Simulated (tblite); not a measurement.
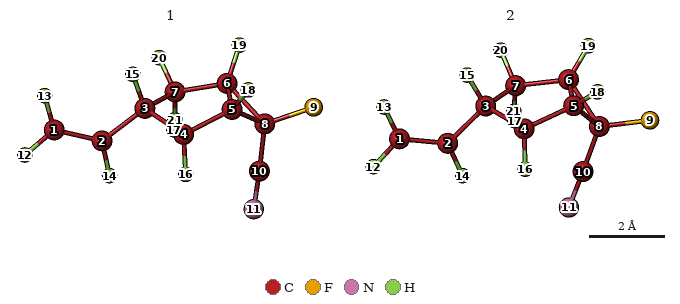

Two geometries of C₉H₁₀FN, drawn at one scale. One is the start of a relaxation, the other its converged end. Style: ball-and-stick. Shown at a tilt.

Method: GFN2-xTB geometry optimisation, gas phase in tblite 0.8.0. 

Q: Which geometry has the lower energy?

A: Structure 2 is the relaxed one. After 72 geometry steps the energy has fallen by 5.87 kcal/mol. N11 moves most after the best rigid fit: 0.68 Å. By element the largest moves are N 0.68 Å, C 0.44 Å, H 0.43 Å, F 0.40 Å. Some distances before and after: C1–C2 1.350 → 1.319 Å, C8–F9 1.393 → 1.373 Å, C8–C10 1.442 → 1.423 Å, C10–N11 1.162 → 1.144 Å. Bond angles that change, for instance: C4–C5–C8 124.3° → 116.5°, C4–C5–H18 113.3° → 119.3°, C7–C6–H19 113.7° → 119.3°. The run took 0.68 s on 1 thread of Intel(R) Xeon(R) Platinum 8375C CPU @ 2.90GHz, with other jobs on the host.
